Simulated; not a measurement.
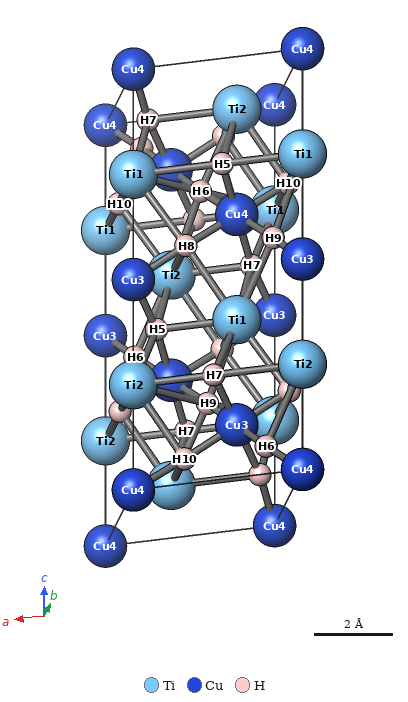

The structure as given in the input (ball-and-stick view of the cell 3 times as large as that of the calculation, set on its symmetry axes, seen at an oblique angle; atoms are numbered from 1 in the order of the input). An atom can appear more than once, as a periodic image.

## Single-point calculation of TiCuH3

TiCuH3 (10 atoms in the cell), computed with DFT PBE, scalar-relativistic, plane waves, PAW, no spin polarisation.

The structure was built on a prototype by a generator; it need not be a known phase. It belongs to a series of runs on one base structure; here: rhombohedral perovskite type (R-3c, No. 167). Figures and captions count atoms from 1; the log counts them from 0 in places.

**The input**
```yaml
crystal:
  lattice:
    - [2.3438971588, 1.3532496556, 3.8190364155]
    - [-2.3438971588, 1.3532496556, 3.8190364155]
    - [0.0, -2.7064993112, 3.8190364155]
  atoms:
    - { symbol: Ti, position: [0.75, 0.75, 0.75] }
    - { symbol: Ti, position: [0.25, 0.25, 0.25] }
    - { symbol: Cu, position: [0.5, 0.5, 0.5] }
    - { symbol: Cu, position: [0.0, 0.0, 0.0] }
    - { symbol: H, position: [0.225, 0.275, 0.75] }
    - { symbol: H, position: [0.275, 0.75, 0.225] }
    - { symbol: H, position: [0.775, 0.725, 0.25] }
    - { symbol: H, position: [0.25, 0.775, 0.725] }
    - { symbol: H, position: [0.725, 0.25, 0.775] }
    - { symbol: H, position: [0.75, 0.225, 0.275] }
basis:
  ecutwfc: 420
kpoints:
  mp_grid: { grid: [6, 6, 6] }
hamiltonian:
  xc: pbe
scf:
  occupations: { method: gaussian, width: 0.1 }
  lower_state_search: "off"
output:
  forces: true
  stress: true
  eigenvalues: true
```

Run on 1 thread of Arm Neoverse V1, 24 GiB of memory available, shared host.

Run as:
```bash
dft run input.yaml --threads 1 --pin off --max-ram 2560MiB --backend cpu --events-out ev --progress --plain --runs-dir out
```

**What the program printed**
```
Engine: dft, aarch64-unknown-linux-gnu
Pseudopotentials: kind: paw
Pseudopotential: Ti, paw, valence charge 12, recommended cutoff 420 eV (normal), Ti.paw
Pseudopotential: Cu, paw, valence charge 19, recommended cutoff 420 eV (normal), Cu.paw
Pseudopotential: H, paw, valence charge 1, recommended cutoff 420 eV (normal), H.paw
Functional definition: PBE
  parameter kappa = 0.804
  parameter beta = 0.06672455060314922
  exchange = pbe_x(kappa = kappa, mu = beta*pi^2/3)
  correlation = pbe_c(beta = beta)
Crystal: 10 atoms, lattice volume = 72.681 Å³
Basis set: ecut = 420 eV, 1411 PW (Γ), exchange–correlation on 64×64×64 points (8 copies of the dense FFT grid, shifted against one another)
Bands: 44, of which v1, the nominal top of the filled ones, is band 34 counted from 1 (33 counted from 0)
Symmetry: 12 space group operations
Space group: R-3c (ITA 167), of the structure as read, at distance tolerance 4.2e-5 Å
k-points: 32 of 216
Non-local potential: Ti, projectors of the file, l = 0: 3, l = 1: 2, l = 2: 3, l = 3: 1
Non-local potential: Cu, projectors of the file, l = 0: 3, l = 1: 2, l = 2: 3, l = 3: 1
Non-local potential: H, projectors of the file, l = 0: 2, l = 1: 1
PAW form: soft (Blöchl's): semilocal exchange-correlation on the pseudo side does not see the compensation charge
PAW one-centre angular grid: Ti, 590 points (default); XC on 64 Gauss nodes
PAW one-centre angular grid: Cu, 590 points (default); XC on 64 Gauss nodes
PAW one-centre angular grid: H, 110 points (default); XC on 64 Gauss nodes
Initial density: superposition of atomic densities (neutral atoms: chi_scale 0, normalization atom), corrected by the library's trained network
Initial wavefunctions: pseudopotential atomic-orbital guess
Functional: x = pbe(κ = 0.804, μ = 0.2195149727645171), c = pbe(β = 0.06672455060314922)
SCF iter   1: F=—  HF=-18343.837211 eV  |F-HF|=—  |Δ(HF+E_count)|=         —  Δρ=1.52e-2  dr2=2.89e-1  ethr=1.77e-3  ⟨swp⟩=5.4  Hψ=4653  notcnv=0
preconditioner: auto → Kerker (q_TF=auto, 2.698 Å⁻¹)  [metal: Δε(μ)=0.004 eV  Ē_g=6.977 eV  σ=0.100 eV  W_gap=0.02  n_scr=26 (ndim 8)  ℏωp=26.1 eV  f_vac=0.000  D(μ)=6.07/eV (n_scr^D=64)]
SCF iter   2: F=—  HF=-18343.807764 eV  |F-HF|=—  |Δ(HF+E_count)|=   2.94e-2  Δρ=7.25e-3  dr2=7.92e-2  ethr=4.24e-4  ⟨swp⟩=2.0  Hψ=1891  notcnv=0  defer=55
SCF iter   3: F=—  HF=-18343.795443 eV  |F-HF|=—  |Δ(HF+E_count)|=   1.23e-2  Δρ=5.06e-3  dr2=1.95e-2  ethr=1.16e-4  ⟨swp⟩=2.0  Hψ=1975  notcnv=0  defer=55
SCF iter   4: F=—  HF=-18343.792010 eV  |F-HF|=—  |Δ(HF+E_count)|=   3.43e-3  Δρ=1.17e-3  dr2=7.45e-4  ethr=2.87e-5  ⟨swp⟩=2.0  Hψ=1725  notcnv=0  defer=55
SCF iter   5: F=—  HF=-18343.791977 eV  |F-HF|=—  |Δ(HF+E_count)|=   3.29e-5  Δρ=3.13e-4  dr2=5.94e-5  ethr=1.10e-6  ⟨swp⟩=2.1  Hψ=1974  notcnv=0  defer=55
SCF iter   6: F=—  HF=-18343.791984 eV  |F-HF|=—  |Δ(HF+E_count)|=   6.26e-6  Δρ=4.09e-5  dr2=1.31e-6  ethr=8.74e-8  ⟨swp⟩=2.1  Hψ=2178  notcnv=0  defer=58
SCF iter   7: F=—  HF=-18343.791984 eV  |F-HF|=—  |Δ(HF+E_count)|=   4.77e-7  Δρ=1.80e-5  dr2=2.45e-7  ethr=1.92e-9  ⟨swp⟩=2.0  Hψ=1958  notcnv=0  defer=58
SCF iter   8: F=-18343.791984 eV  HF=-18343.791984 eV  |F-HF|=4.62e-10  |Δ(HF+E_count)|=   3.70e-8  Δρ=2.86e-6  dr2=3.21e-9  ethr=1.47e-10  ⟨swp⟩=8.1  Hψ=5107  notcnv=0
SCF 1 converged in 8 iterations: F = -18343.791984 eV  dr2 = 3.21e-9
  greatest PAW one-centre occupation: 1.000 electrons in one spin orbital (limit 2), on the Cu atom at site 3 (counted from 0), in its partial waves of l = 0
SCF converged after 8 iterations
Free energy (F): -18343.791984 eV
Harris-Foulkes:  -18343.791984 eV  (|F-HF|=4.62e-10)
Internal energy: -18343.761362 eV  (E = F + TS)
E sigma→0 (E₀):  -18343.776673 eV
Entropy (-TS):   -0.030622 eV (-3.062 meV/atom)
Fermi energy:    14.074657 eV
--- Per-component energies (eV) ---
  E_band       = -1187.662147
  E_kinetic    = 1229.861452
  E_local      = -11416.693105  (includes V_loc(G=0)·N_el)
  E_nonlocal   = 804.503353
  E_hartree    = 4992.915322
  E_xc         = -431.786024
  E_vxc        = -550.259005  (∫ρ·V_xc dr)
  E_paw        = -5419.978876  (= ΣΔE_a)
  E_vpaw       = -1240.898227  (= ΣTr[D̂ρ^β])
  E_aug_tail   = -0.005901  (compensation charges beyond the density's cutoff)
  E_ewald      = -8102.577583
  E_smearing   = -0.030622  (= −TS)
  E_closure    = -0.000000  (closes the sum)
  Σ components = -18343.791984   (vs F -18343.791984, Δ=0.00e0)
--- Forces (eV/Å), atoms counted from 1 ---
  atom   1  Ti    -0.00000000     0.00000000     0.00000000
  atom   2  Ti     0.00000000     0.00000000     0.00000000
  atom   3  Cu     0.00000000     0.00000000    -0.00000000
  atom   4  Cu     0.00000000    -0.00000000    -0.00000000
  atom   5  H     -0.20683039     0.00000000     0.00000000
  atom   6  H      0.10341520     0.17912037     0.00000000
  atom   7  H      0.20683039     0.00000000    -0.00000000
  atom   8  H     -0.10341520     0.17912037     0.00000000
  atom   9  H     -0.10341520    -0.17912037    -0.00000000
  atom  10  H      0.10341520    -0.17912037    -0.00000000
  max |Σ_I F_I| component: 5.55e-17 eV/Å
--- Stress (GPa, compression-positive) ---
        3.200655       0.000000       0.000000
        0.000000       3.200655       0.000000
        0.000000       0.000000       2.462386
  P = ⅓ Tr σ = 2.9546 GPa (29.546 kbar)
--- Band table (eV; the first three rows and the last of 32) ---
  k-point 0: bands = ["-100.6401", "-100.6397", "-58.0136", "-58.0125", "-58.0125", "-58.0109", "-58.0098", "-58.0098", "-43.2842", "-43.2580", "-19.6241", "-19.6194", "-19.6194", "-19.5381", "-19.5326", "-19.5326", "1.5789", "6.1829", "6.1829", "7.0604", "7.0604", "7.0939", "8.6952", "8.6952", "8.6998", "9.3044", "9.3044", "9.3239", "9.3946", "9.3946", "12.7698", "12.7698", "13.8592", "15.4409", "15.4415", "15.4415", "16.0392", "16.0392", "16.8513", "16.8513", "16.9198", "16.9198", "17.1638", "17.3534"]
  k-point 1: bands = ["-100.6401", "-100.6398", "-58.0135", "-58.0123", "-58.0123", "-58.0111", "-58.0100", "-58.0100", "-43.2824", "-43.2597", "-19.6189", "-19.6149", "-19.6140", "-19.5445", "-19.5403", "-19.5388", "1.8610", "6.2424", "6.2472", "6.5019", "6.9960", "7.0232", "8.6756", "8.7350", "8.7384", "9.2901", "9.2903", "9.3230", "9.6123", "9.6149", "12.5750", "12.5773", "14.5681", "14.6831", "15.0848", "15.0934", "15.4086", "15.4393", "15.7389", "16.5371", "16.5591", "16.7971", "16.8566", "17.6685"]
  k-point 2: bands = ["-100.6400", "-100.6399", "-58.0130", "-58.0119", "-58.0118", "-58.0116", "-58.0105", "-58.0105", "-43.2774", "-43.2644", "-19.6047", "-19.6016", "-19.5988", "-19.5623", "-19.5588", "-19.5554", "2.6646", "5.2497", "6.4085", "6.4169", "6.8366", "6.8581", "8.7236", "8.8507", "8.8524", "9.1841", "9.1860", "9.2280", "10.2511", "10.2592", "12.0060", "12.0128", "13.7802", "14.2461", "14.4180", "14.4210", "14.6582", "14.6745", "16.3935", "16.4088", "16.6559", "16.6717", "16.7059", "17.8222"]
  k-point 31: bands = ["-100.6399", "-100.6399", "-58.0123", "-58.0123", "-58.0112", "-58.0112", "-58.0112", "-58.0112", "-43.2709", "-43.2709", "-19.5885", "-19.5885", "-19.5775", "-19.5775", "-19.5775", "-19.5775", "3.8708", "3.8708", "6.6272", "6.6272", "6.6272", "6.6272", "8.9574", "8.9574", "9.0212", "9.0212", "9.0212", "9.0212", "11.1303", "11.1303", "11.1303", "11.1303", "13.6727", "13.6727", "14.2724", "14.2724", "14.2724", "14.2724", "16.4911", "16.4911", "16.4911", "16.4911", "17.6844", "17.6844"]
```

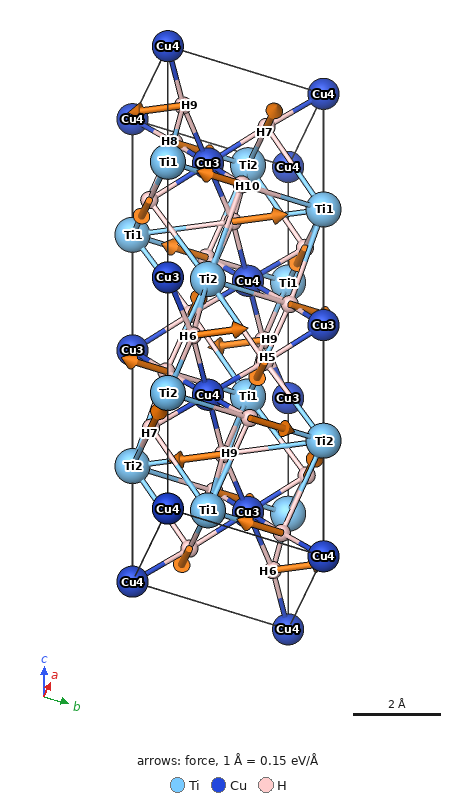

Forces on the atoms as orange arrows (ball-and-stick view of the cell 3 times as large as that of the calculation, set on its symmetry axes, seen at an oblique angle; atoms are numbered from 1 in the order of the input). The largest act on all 6 H atoms (0.21 eV/Å). The geometry is not a stationary point of this energy.

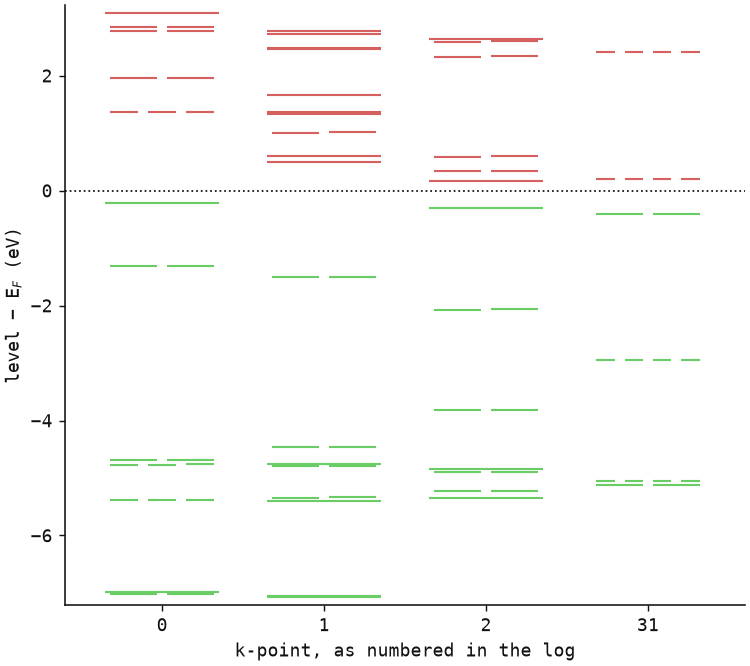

Kohn–Sham levels near the Fermi level (dotted) at the few k-points that the log prints; levels within 0.02 eV of each other stand side by side. The system is metallic on the full mesh.

**Summary**

```json
{"quantity": "outcome", "value": "converged"}
{"quantity": "space group (tolerance 0.01 Å)", "value": "R-3c (167)"}
{"quantity": "electrons treated", "value": "68"}
{"quantity": "free energy", "value": "−18343.7920 eV"}
{"quantity": "Fermi energy", "value": "14.075 eV"}
{"quantity": "gap on the k-point mesh", "value": "none (metallic)"}
{"quantity": "pressure", "value": "2.95 GPa"}
{"quantity": "largest force (length of the vector)", "value": "0.207 eV/Å"}
{"quantity": "wall time", "value": "6.5 s"}
{"quantity": "peak memory", "value": "0.39 GiB"}
```
